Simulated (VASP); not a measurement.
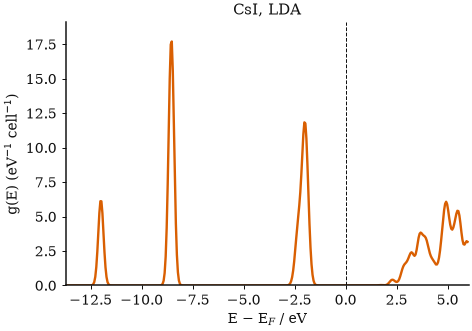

Density of states. Energies are counted from the Fermi level, put mid-gap where there is a gap. The curve is built from the levels of the k mesh with Gaussians 0.3 eV wide, which also blur the band edges.

The VASP input:

INCAR:
```
ENCUT = 520.000000
SIGMA = 0.020000
EDIFF = 1.00e-07
GGA = CA
PREC = Accurate
IBRION = -1
ISIF = 2
ISMEAR = -1
NBANDS = 15
NELM = 120
NSW = 0
LASPH = .TRUE.
LCHARG = .FALSE.
LWAVE = .FALSE.
LREAL = .FALSE.
```

KPOINTS:
```
KPOINTS created by Atomic Simulation Environment
0
Gamma
6 6 6
0 0 0
```

POSCAR:
```
Cs I
 1.0000000000000000
     0.0048000000000000    3.8677999999999999    3.9683999999999999
     4.0370999999999997   -0.0163000000000000    3.9893999999999998
     3.9784000000000002    3.8302000000000000    0.0424000000000000
 Cs  I
   1   1
Cartesian
  7.9829778800000000  3.8094524399999998  4.0176784400000001
  3.9601971299999996  3.8435448300000004  4.0159367399999999
```

Run as:
```bash
mpirun -np 1 vasp_std
```

System: CsI, space group P1, 2 atoms in the cell, rocksalt type, strained and displaced.

Computed with VASP 6.6.1: DFT, LDA, plane waves, PAW, 6×6×6 k mesh, 520 eV cutoff, Fermi-Dirac smearing of 0.02 eV.

**Metal or insulator, going by the density of states?**

There is a gap; over the k points computed it is 3.47 eV (direct among those points).

**Where is the tallest peak of the filled states in the window?**

Within the window shown, the tallest peak of the filled states lies 6.8 eV under the valence-band top, at about 18 states per eV and cell.

**How wide is the upper valence band?**

The upper group of valence states starts about 0.8 eV under the valence-band top (which lies at −1.7 eV on this axis), with a gap beneath it; it holds about 6 electrons a cell.

Spin-orbit coupling is left out, which matters for I.

Time and hardware: the LDA single point behind this (2 atoms in its input) needed 3.6 min of wall time on one MPI rank of Intel Xeon Platinum 8488C. The host was shared with other jobs.
